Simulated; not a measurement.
# WCCl2: what a guessed cell relaxes into

Aim: relax a trial structure of WCCl2 and see where it ends.

Program: an electronic-structure code. Level of theory: DFT PBE, scalar-relativistic, plane waves, PAW. These are calculated values, not measurements.

1 further run of the same task is left out (set aside as unsound or not needed).

### Step 1. The structure to begin with

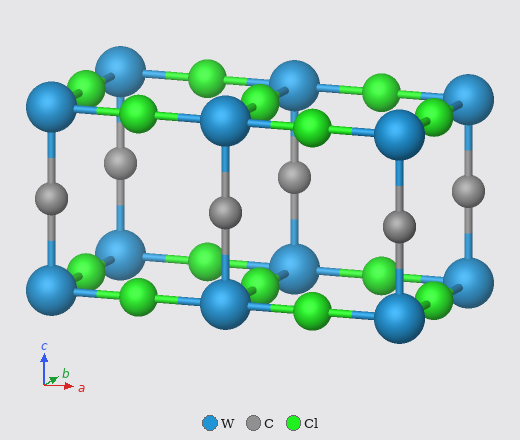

The starting structure, seen slightly off an axis (tungsten blue, carbon grey, chlorine green). 2×1×1 cells are drawn. Atoms on the faces are drawn again on the opposite ones.

As a file:

```cif
data_structure
_symmetry_space_group_name_H-M 'P4/mmm'
_symmetry_Int_Tables_number 123
_cell_length_a 4.6920
_cell_length_b 4.6920
_cell_length_c 4.6920
_cell_angle_alpha 90.000
_cell_angle_beta 90.000
_cell_angle_gamma 90.000
_cell_volume 103.29
loop_
_atom_site_label
_atom_site_type_symbol
_atom_site_symmetry_multiplicity
_atom_site_Wyckoff_symbol
_atom_site_fract_x
_atom_site_fract_y
_atom_site_fract_z
_atom_site_occupancy
W1 W 1 a 0.00000 0.00000 0.00000 1
C1 C 1 b 0.00000 0.00000 0.50000 1
Cl1 Cl 2 f 0.50000 0.00000 0.00000 1
```

A structure generator made this guess: ordered mixture on the anion sites of rhenium trioxide (P4/mmm, No. 123). Lengths come from tabulated atomic sizes and are only a guess.

### Step 2. Probe: one point on a coarse mesh

Input file input.yaml:

```yaml
crystal:
  lattice:
    - [4.692, 0.0, 0.0]
    - [0.0, 4.692, 0.0]
    - [0.0, 0.0, 4.692]
  atoms:
    - { symbol: W, position: [0.0, 0.0, 0.0] }
    - { symbol: C, position: [0.0, 0.0, 0.5] }
    - { symbol: Cl, position: [0.5, 0.0, 0.0] }
    - { symbol: Cl, position: [0.0, 0.5, 0.0] }
basis:
  ecutwfc: 420
kpoints:
  mp_grid: { grid: [4, 4, 4] }
hamiltonian:
  xc: pbe
scf:
  occupations: { method: gaussian, width: 0.1 }
  lower_state_search: "off"
output:
  forces: true
  stress: true
  eigenvalues: true
```

On the command line:

```
dft run input.yaml --threads 1 --pin off --max-ram 2048MiB --backend cpu --events-out ev --progress --plain --runs-dir out
```

Log, shortened:

```text
[...]
SCF converged after 8 iterations
Free energy (F): -12790.878068 eV
[...]
E sigma→0 (E₀):  -12790.861659 eV
Entropy (-TS):   -0.032818 eV (-8.204 meV/atom)
Fermi energy:    4.573953 eV
[...]
--- Forces (eV/Å), atoms counted from 1 ---
  atom   1  W     -0.00000000     0.00000000     0.00000000
  atom   2  C     -0.00000000     0.00000000     0.00000000
  atom   3  Cl     0.00000000    -0.00000000     0.00000000
  atom   4  Cl     0.00000000     0.00000000     0.00000000
[...]
--- Stress (GPa, compression-positive) ---
        3.226625       0.000000       0.000000
        0.000000       3.226625       0.000000
        0.000000       0.000000     -24.718624
  P = ⅓ Tr σ = -6.0885 GPa (-60.885 kbar)
--- Band table (eV; the first three rows and the last of 18) ---
  k-point 0: bands = ["-70.4456", "-34.8455", "-34.8455", "-34.2729", "-12.6995", "-12.0243", "-4.5520", "-1.2643", "-1.2643", "-0.1135", "0.9223", "0.9341", "0.9341", "2.9285", "3.7219", "3.7219", "4.6058", "4.8687", "5.0999", "5.0999"]
[...]
```

Wall time 2.7 s (1 thread of AMD EPYC 7R43 (Zen 3), shared host); peak memory 0.4 GiB.

Read-out: pressure -6.1 GPa, largest force 0.00 eV/Å, gap on this mesh none (metal). A cheap, loose relaxation comes first.

### Step 3. A loose first relaxation

Edit input.yaml of step 2 so:

```diff
@@ -23 +23,9 @@
   eigenvalues: true
+  populations: true
+magnetization:
+  spin_polarized: true
+relax:
+  adjacent_minimum: "off"
+  f_tol: 0.04
+  max_steps: 70
+  cell: { stress_tol: 0.4 }
```

On the command line:

```
dft run input.yaml --threads 1 --pin off --max-ram 2048MiB --backend cpu --events-out ev --progress --plain --runs-dir out
```

Log:

```text
Warning: RAYON_NUM_THREADS=1 ignored (pool sized by the plan → 1); use --threads N
band count auto-derived: 22 (N_el = 32.0; filled up to band 16; 20 by the electrons, moments and atoms)
Engine: dft, x86_64-unknown-linux-gnu
Pseudopotentials: kind: paw
Pseudopotential: W, paw, valence charge 14, recommended cutoff 420 eV (normal), W.paw
Pseudopotential: C, paw, valence charge 4, recommended cutoff 420 eV (normal), C.paw
Pseudopotential: Cl, paw, valence charge 7, recommended cutoff 420 eV (normal), Cl.paw
Functional definition: PBE
  parameter kappa = 0.804
  parameter beta = 0.06672455060314922
  exchange = pbe_x(kappa = kappa, mu = beta*pi^2/3)
  correlation = pbe_c(beta = beta)
Crystal: 4 atoms, lattice volume = 103.294 Å³
Basis set: ecut = 420 eV, 2007 PW (Γ), exchange–correlation on 64×64×64 points (8 copies of the dense FFT grid, shifted against one another)
Bands: 22, of which v1, the nominal top of the filled ones, is band 16 counted from 1 (15 counted from 0)
Symmetry: 16 space group operations
Space group: P4/mmm (ITA 123), of the structure as read, at distance tolerance 4.7e-5 Å
k-points: 18 of 64
Non-local potential: W, projectors of the file, l = 0: 3, l = 1: 2, l = 2: 2, l = 3: 1
Non-local potential: C, projectors of the file, l = 0: 2, l = 1: 2, l = 2: 1
Non-local potential: Cl, projectors of the file, l = 0: 2, l = 1: 2, l = 2: 2
PAW form: soft (Blöchl's): semilocal exchange-correlation on the pseudo side does not see the compensation charge
PAW one-centre angular grid: W, 590 points (default); XC on 64 Gauss nodes
PAW one-centre angular grid: C, 110 points (default); XC on 64 Gauss nodes
PAW one-centre angular grid: Cl, 110 points (default); XC on 64 Gauss nodes
Initial density: superposition of atomic densities (chi_scale 0.1, normalization cell, long waves kept (reshape's long-wave potential 0.01 eV rms))
Initial wavefunctions: pseudopotential atomic-orbital guess
Functional: x = pbe(κ = 0.804, μ = 0.2195149727645171), c = pbe(β = 0.06672455060314922)
SCF iter   1: F=—  HF=-12793.382459 eV  |F-HF|=—  |Δ(HF+E_count)|=         —  Δρ=4.33e-2 (↑4.33e-2 ↓4.33e-2)  dr2=1.86e1  dr2_m=0.00e0  M=0.000 μB ∫|m|=0.000 μB  β_m=0.30  ethr=3.10e-3  ⟨swp⟩=5.9  Hψ=1977  notcnv=0
preconditioner: auto → Resta (q_TF=auto, 2.244 Å⁻¹)  ε∞=5.0  [insulator: Δε(μ)=0.263 eV  Ē_g=8.921 eV  σ=0.100 eV  W_gap=0.81  n_scr=18 (ndim 8)  ℏωp=17.9 eV  f_vac=0.172  D(μ)=2.67/eV (n_scr^D=18)  ε∞_Penn≈5.0]
spin=Collinear: Resta preconditioning applied to the charge; magnetization (m = ρ↑ − ρ↓) channel mixes plain (no charge-response kernel on spin).
SCF iter   2: F=—  HF=-12791.781752 eV  |F-HF|=—  |Δ(HF+E_count)|=    1.60e0  Δρ=3.37e-2 (↑3.37e-2 ↓3.37e-2)  dr2=8.39e0  dr2_m=0.00e0  M=0.000 μB ∫|m|=0.000 μB  β_m=0.25  ethr=3.10e-3  ⟨swp⟩=3.0  Hψ=848  notcnv=0  defer=23
preconditioner: auto → none  [metal: Δε(μ)=0.086 eV  Ē_g=9.003 eV  σ=0.100 eV  W_gap=0.42  n_scr=18 (ndim 8)  ℏωp=17.9 eV  f_vac=0.182  D(μ)=3.72/eV (n_scr^D=26)]
SCF iter   3: F=—  HF=-12791.071424 eV  |F-HF|=—  |Δ(HF+E_count)|=   7.10e-1  Δρ=1.32e-2 (↑1.32e-2 ↓1.32e-2)  dr2=1.20e0  dr2_m=0.00e0  M=0.000 μB ∫|m|=0.000 μB  β_m=0.26  ethr=3.10e-3  ⟨swp⟩=2.9  Hψ=833  notcnv=0  defer=17
SCF iter   4: F=—  HF=-12788.694992 eV  |F-HF|=—  |Δ(HF+E_count)|=    2.38e0  Δρ=4.15e-2 (↑4.15e-2 ↓3.87e-2)  dr2=5.94e-1  dr2_m=1.43e0  M=3.807 μB ∫|m|=3.807 μB  ethr=3.10e-3  ⟨swp⟩=1.4  Hψ=465  notcnv=0  defer=17
Mixer restart at iter 4: flushing history
SCF iter   5: F=—  HF=-12790.550902 eV  |F-HF|=—  |Δ(HF+E_count)|=         —  Δρ=1.96e-2 (↑1.85e-2 ↓1.96e-2)  dr2=1.81e-1  dr2_m=3.04e-1  M=2.046 μB ∫|m|=2.063 μB  β_m=0.26  ethr=1.86e-3  ⟨swp⟩=4.3  Hψ=2237  notcnv=0  defer=17
SCF iter   6: F=—  HF=-12790.627614 eV  |F-HF|=—  |Δ(HF+E_count)|=   7.67e-2  Δρ=1.64e-2 (↑1.45e-2 ↓1.64e-2)  dr2=9.08e-2  dr2_m=2.00e-1  M=1.903 μB ∫|m|=1.920 μB  β_m=0.49  ethr=5.66e-4  ⟨swp⟩=2.0  Hψ=1092  notcnv=0  defer=25
SCF iter   7: F=—  HF=-12790.851814 eV  |F-HF|=—  |Δ(HF+E_count)|=   2.24e-1  Δρ=1.99e-2 (↑1.99e-2 ↓1.22e-2)  dr2=9.03e-1  dr2_m=1.71e-1  M=1.427 μB ∫|m|=1.462 μB  β_m=0.14  ethr=2.84e-4  ⟨swp⟩=2.0  Hψ=1395  notcnv=0  defer=30  recentre
SCF iter   8: F=—  HF=-12790.730777 eV  |F-HF|=—  |Δ(HF+E_count)|=   1.21e-1  Δρ=1.43e-2 (↑1.26e-2 ↓1.43e-2)  dr2=4.69e-2  dr2_m=1.61e-1  M=1.552 μB ∫|m|=1.573 μB  β_m=0.16  ethr=2.84e-4  ⟨swp⟩=2.1  Hψ=1381  notcnv=0  defer=31
SCF iter   9: F=—  HF=-12790.916788 eV  |F-HF|=—  |Δ(HF+E_count)|=   1.86e-1  Δρ=9.15e-3 (↑7.02e-3 ↓9.15e-3)  dr2=4.21e-2  dr2_m=5.54e-2  M=1.036 μB ∫|m|=1.116 μB  β_m=0.30  ethr=1.47e-4  ⟨swp⟩=2.0  Hψ=1542  notcnv=0  defer=34
SCF iter  10: F=—  HF=-12790.965243 eV  |F-HF|=—  |Δ(HF+E_count)|=   4.85e-2  Δρ=6.44e-3 (↑6.44e-3 ↓5.80e-3)  dr2=2.63e-2  dr2_m=2.91e-2  M=0.882 μB ∫|m|=1.156 μB  β_m=0.38  ethr=1.31e-4  ⟨swp⟩=2.1  Hψ=1533  notcnv=0  defer=35
SCF iter  11: F=—  HF=-12790.976049 eV  |F-HF|=—  |Δ(HF+E_count)|=   1.08e-2  Δρ=4.20e-3 (↑2.32e-3 ↓4.20e-3)  dr2=7.79e-3  dr2_m=8.95e-3  M=0.937 μB ∫|m|=1.139 μB  β_m=0.69  ethr=8.22e-5  ⟨swp⟩=2.1  Hψ=1153  notcnv=0  defer=34
SCF iter  12: F=—  HF=-12790.992487 eV  |F-HF|=—  |Δ(HF+E_count)|=   1.64e-2  Δρ=3.87e-3 (↑3.87e-3 ↓1.78e-3)  dr2=1.72e-2  dr2_m=6.62e-3  M=0.934 μB ∫|m|=1.260 μB  β_m=0.73  ethr=2.44e-5  ⟨swp⟩=2.0  Hψ=1312  notcnv=0  defer=32
SCF iter  13: F=—  HF=-12791.014546 eV  |F-HF|=—  |Δ(HF+E_count)|=   2.21e-2  Δρ=2.67e-3 (↑2.67e-3 ↓9.02e-4)  dr2=2.22e-2  dr2_m=1.01e-3  M=0.764 μB ∫|m|=1.570 μB  β_m=0.92  ethr=2.44e-5  ⟨swp⟩=2.1  Hψ=1558  notcnv=0  defer=33
SCF iter  14: F=—  HF=-12791.013388 eV  |F-HF|=—  |Δ(HF+E_count)|=   1.16e-3  Δρ=1.32e-3 (↑9.37e-4 ↓1.32e-3)  dr2=3.54e-4  dr2_m=1.11e-3  M=0.691 μB ∫|m|=1.639 μB  β_m=0.82  ethr=2.44e-5  ⟨swp⟩=2.1  Hψ=1416  notcnv=0  defer=33
SCF iter  15: F=—  HF=-12791.013768 eV  |F-HF|=—  |Δ(HF+E_count)|=   3.80e-4  Δρ=1.21e-3 (↑1.21e-3 ↓7.08e-4)  dr2=1.60e-3  dr2_m=7.49e-4  M=0.717 μB ∫|m|=1.562 μB  β_m=0.82  ethr=1.11e-6  ⟨swp⟩=2.8  Hψ=1450  notcnv=0  defer=33
SCF iter  16: F=—  HF=-12791.014887 eV  |F-HF|=—  |Δ(HF+E_count)|=   1.12e-3  Δρ=6.65e-4 (↑6.65e-4 ↓1.59e-4)  dr2=1.13e-3  dr2_m=1.05e-4  M=0.667 μB ∫|m|=1.599 μB  β_m=0.79  ethr=1.11e-6  ⟨swp⟩=2.1  Hψ=1360  notcnv=0  defer=33
SCF iter  17: F=—  HF=-12791.014861 eV  |F-HF|=—  |Δ(HF+E_count)|=   2.58e-5  Δρ=4.92e-4 (↑4.92e-4 ↓8.69e-5)  dr2=5.78e-4  dr2_m=5.54e-5  M=0.668 μB ∫|m|=1.596 μB  β_m=0.89  ethr=1.11e-6  ⟨swp⟩=1.3  Hψ=785  notcnv=0  defer=33
SCF iter  18: F=—  HF=-12791.014878 eV  |F-HF|=—  |Δ(HF+E_count)|=   1.66e-5  Δρ=2.11e-4 (↑2.11e-4 ↓9.87e-5)  dr2=1.83e-4  dr2_m=7.05e-6  M=0.673 μB ∫|m|=1.587 μB  β_m=0.79  ethr=1.11e-6  ⟨swp⟩=1.5  Hψ=846  notcnv=0  defer=34
SCF iter  19: F=—  HF=-12791.014859 eV  |F-HF|=—  |Δ(HF+E_count)|=   1.84e-5  Δρ=9.50e-5 (↑9.50e-5 ↓3.22e-5)  dr2=1.35e-5  dr2_m=3.30e-6  M=0.679 μB ∫|m|=1.583 μB  β_m=0.69  ethr=5.72e-7  ⟨swp⟩=1.5  Hψ=839  notcnv=0  defer=34
SCF iter  20: F=—  HF=-12791.015160 eV  |F-HF|=—  |Δ(HF+E_count)|=   3.00e-4  Δρ=7.91e-6 (↑7.91e-6 ↓7.37e-6)  dr2=5.39e-8  dr2_m=3.22e-8  M=0.677 μB ∫|m|=1.585 μB  β_m=0.68  ethr=4.23e-8  ⟨swp⟩=2.0  Hψ=1154  notcnv=0  defer=34
iter 21 did not close the SCF: its close was put off for a magnetic moment that had not settled (scf_convergence_deferred on its scf_iter line)
SCF iter  21: F=-12791.015160 eV  HF=-12791.015160 eV  |F-HF|=2.56e-10  |Δ(HF+E_count)|=   7.90e-8  Δρ=2.88e-6 (↑2.88e-6 ↓2.66e-6)  dr2=1.38e-8  dr2_m=3.02e-9  M=0.677 μB ∫|m|=1.585 μB  β_m=0.84  ethr=1.68e-10  ⟨swp⟩=8.9  Hψ=3488  notcnv=0
iter 22 did not close the SCF: its close was put off until two iterations running show no level that it waits for move by more than its bar (scf_convergence_deferred on its scf_iter line)
SCF iter  22: F=-12791.015160 eV  HF=-12791.015160 eV  |F-HF|=2.58e-8  |Δ(HF+E_count)|=   1.39e-8  Δρ=1.97e-6 (↑1.79e-6 ↓1.97e-6)  dr2=2.89e-8  dr2_m=5.04e-10  M=0.677 μB ∫|m|=1.585 μB  β_m=0.61  ethr=4.32e-11  ⟨swp⟩=2.0  Hψ=2449  notcnv=0
SCF iter  23: F=-12791.015160 eV  HF=-12791.015160 eV  |F-HF|=4.21e-9  |Δ(HF+E_count)|=   3.09e-9  Δρ=8.56e-7 (↑7.48e-7 ↓8.56e-7)  dr2=4.75e-9  dr2_m=1.01e-10  M=0.677 μB ∫|m|=1.585 μB  ethr=4.32e-11  ⟨swp⟩=2.0  Hψ=2015  notcnv=0
SCF 1 converged in 23 iterations: F = -12791.015160 eV  dr2 = 4.75e-9
relax step   1: F+E_penalty+E_count = -12791.01515980 eV  Δ(F+E_penalty+E_count) = +0.000e0 eV  max|allowed force component| = 5.916e-30 eV/Å  Δτ_max = 0.0000 Å  P = -5.985 GPa  Ω = 103.294 Å³  (23 SCF iters, dr2 threshold 1.00e-7 eV, accepted)
[... 22 lines left out ...]
relax step   2: F+E_penalty+E_count = -12791.71632979 eV  Δ(F+E_penalty+E_count) = -7.012e-1 eV  max|allowed force component| = 1.218e-29 eV/Å  Δτ_max = 0.0000 Å  P = -4.844 GPa  Ω = 99.121 Å³  energy of the carried Pulay correction = +1.547e-3 eV  (11 SCF iters, dr2 threshold 4.00e-7 eV, accepted)
[... 21 lines left out ...]
relax step   3: F+E_penalty+E_count = -12792.28654092 eV  Δ(F+E_penalty+E_count) = -5.702e-1 eV  max|allowed force component| = 3.032e-30 eV/Å  Δτ_max = 0.0000 Å  P = -2.518 GPa  Ω = 95.211 Å³  energy of the carried Pulay correction = +3.057e-3 eV  (12 SCF iters, dr2 threshold 4.00e-7 eV, accepted)
[... 19 lines left out ...]
relax step   4: F+E_penalty+E_count = -12792.63375313 eV  Δ(F+E_penalty+E_count) = -3.472e-1 eV  max|allowed force component| = 9.121e-31 eV/Å  Δτ_max = 0.0000 Å  P = +0.201 GPa  Ω = 92.534 Å³  energy of the carried Pulay correction = +4.142e-3 eV  (12 SCF iters, dr2 threshold 4.00e-7 eV, accepted)
[... 19 lines left out ...]
relax step   5: F+E_penalty+E_count = -12792.65048224 eV  Δ(F+E_penalty+E_count) = -1.673e-2 eV  max|allowed force component| = 1.307e-30 eV/Å  Δτ_max = 0.0000 Å  P = -0.393 GPa  Ω = 93.831 Å³  energy of the carried Pulay correction = +3.657e-3 eV  (11 SCF iters, dr2 threshold 4.00e-7 eV, accepted)
[... 18 lines left out ...]
relax step   6: F+E_penalty+E_count = -12792.65717254 eV  Δ(F+E_penalty+E_count) = -6.690e-3 eV  max|allowed force component| = 1.765e-29 eV/Å  Δτ_max = 0.0000 Å  P = -0.017 GPa  Ω = 93.166 Å³  energy of the carried Pulay correction = +3.909e-3 eV  (10 SCF iters, dr2 threshold 4.00e-7 eV, accepted)
[... 16 lines left out ...]
relax step   7: F+E_penalty+E_count = -12792.65718429 eV  Δ(F+E_penalty+E_count) = -1.175e-5 eV  max|allowed force component| = 1.972e-29 eV/Å  Δτ_max = 0.0000 Å  P = -0.027 GPa  Ω = 93.166 Å³  stress off target by 2.72e-2 GPa  SCF on the basis re-selected at this cell (its energy is not comparable with the rows above)  (8 SCF iters)
basis re-selected at this cell: Δ(F+E_penalty+E_count) = -1.175e-5 eV, ΔP = -0.009 GPa vs the last step (what re-selecting the basis moved, of the pressure what is left beyond the Pulay correction that the steps carried, after the strain that the cell walked since its last selection, with what the two solves' SCF thresholds leave and, on support functions, any second-order correction that the steps lacked; it is no measure of the basis error at this ecutwfc). The dense FFT grid was sized anew with the basis: this SCF ran on 36×36×27 points, the steps before it on 32×32×32, so part of this shift can come from that change (see relax.cell in the input reference). This SCF's stress stands 2.72e-2 GPa from its target on what of the cell is left free (relax.cell.stress_tol is 4.00e-1 GPa) and its largest allowed force component is 1.97e-29 eV/Å (relax.f_tol is 4.00e-2 eV/Å): within both
SCF converged after 8 iterations
Magnetization: 0.3294 μB (16.1647 up, 15.8353 down)
Absolute magnetization: 0.4811 μB (∫|ρ↑−ρ↓|, with the PAW one-centre terms)
Spin contamination: 0.0285 ħ² per cell (⟨S²⟩ above its minimum at these occupations)
Per-site moments (μB) at R_I (Å): [(-0.04313978449485266, 0.8149403935548312), (0.22829127750708547, 0.8149403935548312), (0.0039337612890264564, 1.001511681025598), (0.003933761289026544, 1.001511681025598)]
Free energy (F): -12792.657184 eV
Harris-Foulkes:  -12792.657184 eV  (|F-HF|=4.37e-11)
Internal energy: -12792.647552 eV  (E = F + TS)
E sigma→0 (E₀):  -12792.652368 eV
Entropy (-TS):   -0.009632 eV (-2.408 meV/atom)
Fermi energy:    5.256038 eV
--- Per-component energies (eV) ---
  E_band       = -364.778757
  E_kinetic    = 853.653624
  E_local      = -2432.508477  (includes V_loc(G=0)·N_el)
  E_nonlocal   = 86.259416
  E_hartree    = 894.395013
  E_xc         = -524.684788
  E_vxc        = -536.239630  (∫ρ·V_xc dr)
  E_paw        = -9979.717126  (= ΣΔE_a)
  E_vpaw       = -124.733813  (= ΣTr[D̂ρ^β])
  E_aug_tail   = 0.000128  (compensation charges beyond the density's cutoff)
  E_ewald      = -1690.045342
  E_smearing   = -0.009632  (= −TS)
  E_closure    = 0.000000  (closes the sum)
  Σ components = -12792.657184   (vs F -12792.657184, Δ=0.00e0)
--- Forces (eV/Å), atoms counted from 1 ---
  atom   1  W     -0.00000000    -0.00000000     0.00000000
  atom   2  C     -0.00000000    -0.00000000     0.00000000
  atom   3  Cl    -0.00000000     0.00000000     0.00000000
  atom   4  Cl     0.00000000    -0.00000000     0.00000000
  max |Σ_I F_I| component: 4.73e-30 eV/Å
--- Stress (GPa, compression-positive) ---
       -0.027214      -0.000000       0.000000
       -0.000000      -0.027214       0.000000
        0.000000       0.000000      -0.025981
  P = ⅓ Tr σ = -0.0268 GPa (-0.268 kbar)
--- Band table (eV; the first three rows and the last of 36) ---
  k-point 0 ↑: bands = ["-69.3436", "-33.7680", "-33.7680", "-33.3268", "-11.3316", "-10.7364", "-5.3152", "-0.2277", "-0.2277", "1.6064", "2.0032", "2.0032", "2.3675", "4.0986", "4.7734", "4.7734", "5.5432", "5.5432", "5.6647", "6.0253", "6.7022", "10.0263"]
  k-point 1 ↑: bands = ["-69.3437", "-33.7668", "-33.7668", "-33.3331", "-11.2730", "-10.7046", "-4.5782", "-0.1094", "-0.1094", "1.0438", "2.0095", "2.0408", "2.0408", "2.8101", "2.8101", "3.2874", "4.1495", "5.6829", "7.0554", "8.3301", "8.3301", "10.8827"]
  k-point 2 ↑: bands = ["-69.3438", "-33.7656", "-33.7656", "-33.3394", "-11.2146", "-10.6723", "-3.3416", "-0.1040", "0.0619", "0.0619", "1.5580", "1.6852", "1.8933", "1.8933", "2.0828", "2.0828", "4.2016", "5.7005", "7.1077", "10.3559", "10.3559", "12.0426"]
  k-point 17 ↓: bands = ["-69.3810", "-33.8154", "-33.8154", "-33.4025", "-10.5490", "-10.5490", "-2.5929", "-2.4052", "-1.3654", "-0.1874", "0.0392", "0.0392", "0.0702", "2.8183", "4.4506", "4.4506", "6.6662", "10.5618", "10.5618", "10.6384", "10.8774", "12.3585"]
--- Relaxed structure (6 steps of the walk, 6 accepted, 1 SCFs on fresh bases) ---
  F+E_penalty+E_count = -12792.65718429 eV   max|allowed force component| = 1.972e-29 eV/Å   (the final SCF, on the basis selected at the relaxed cell)
  cell:  # Å, volume = 93.1657 Å³
    - [4.855814211033203, 5.7777898331617076e-34, 0.0]
    - [5.7777898331617076e-34, 4.855814211033203, 0.0]
    - [0.0, 0.0, 3.951226150568879]
  atoms:
    - { symbol: W, position: [4.845907817728068e-36, -2.2450764602101926e-36, 0.0] }
    - { symbol: C, position: [1.5285560332383804e-35, -2.2563503830121965e-36, 0.49999999999999994] }
    - { symbol: Cl, position: [0.49999999999999994, -3.503997839767313e-36, 0.0] }
    - { symbol: Cl, position: [-5.541446221707262e-35, 0.49999999999999994, 0.0] }
--- Löwdin populations: 4 sites ---
  site symbol       q [e]    m [muB]
     0      W     13.1049    -0.0966
     1      C      4.4364     0.4183
     2     Cl      7.1571     0.0028
     3     Cl      7.1571     0.0028
  spilling = 0.004515 (of n_electrons = 32.000000)
```

Run time: 52 s. Hardware: 1 thread of AMD EPYC 7R43 (Zen 3), shared host; peak memory 0.45 GiB.

Relaxation path:

| step | E - E(step 1) (eV/cell) | largest force component (eV/Å) | pressure (GPa) | volume (Å³) |
| --- | --- | --- | --- | --- |
| 1 | 0.0000 | 0.0000 | -5.98 | 103.29 |
| 2 | -0.7012 | 0.0000 | -4.84 | 99.12 |
| 3 | -1.2714 | 0.0000 | -2.52 | 95.21 |
| 4 | -1.6186 | 0.0000 | 0.20 | 92.53 |
| 5 | -1.6353 | 0.0000 | -0.39 | 93.83 |
| 6 | -1.6420 | 0.0000 | -0.02 | 93.17 |
| 7 | -1.6420 | 0.0000 | -0.03 | 93.17 |

Step 1 is the start. Step 7 repeats the geometry before it on a plane-wave basis chosen anew for that cell, so its energy need not be comparable with the rows above.

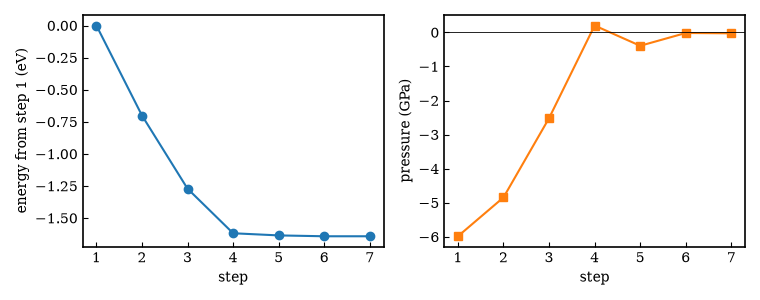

Energy and pressure along the relaxation.

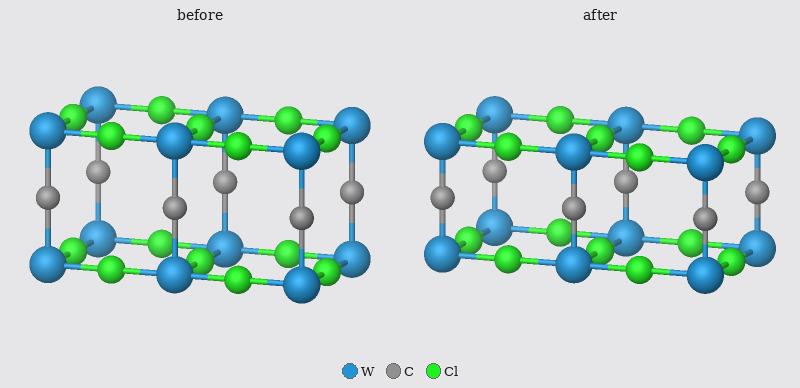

Before and after, at one scale.

|  | before | after | change |
| --- | --- | --- | --- |
| a (Å) | 4.692 | 4.856 | +3.5 % |
| b (Å) | 4.692 | 4.856 | +3.5 % |
| c (Å) | 4.692 | 3.951 | -15.8 % |
| volume (Å³/atom) | 25.82 | 23.29 | -9.8 % |
| shortest distance (Å) | 2.346 | 1.976 | -15.8 % |
| space group (0.01 Å) | P4/mmm | P4/mmm | same |

The run keeps the 16 symmetry operations of the start, so it could not have lowered the symmetry.

By site:

```
atom  moment in the atom's sphere (μB)  Löwdin electrons
  W1                             -0.04             13.11
  C2                              0.23              4.44
 Cl3                              0.00              7.16
 Cl4                              0.00              7.16
```

(Continued in part 2 of 2.)
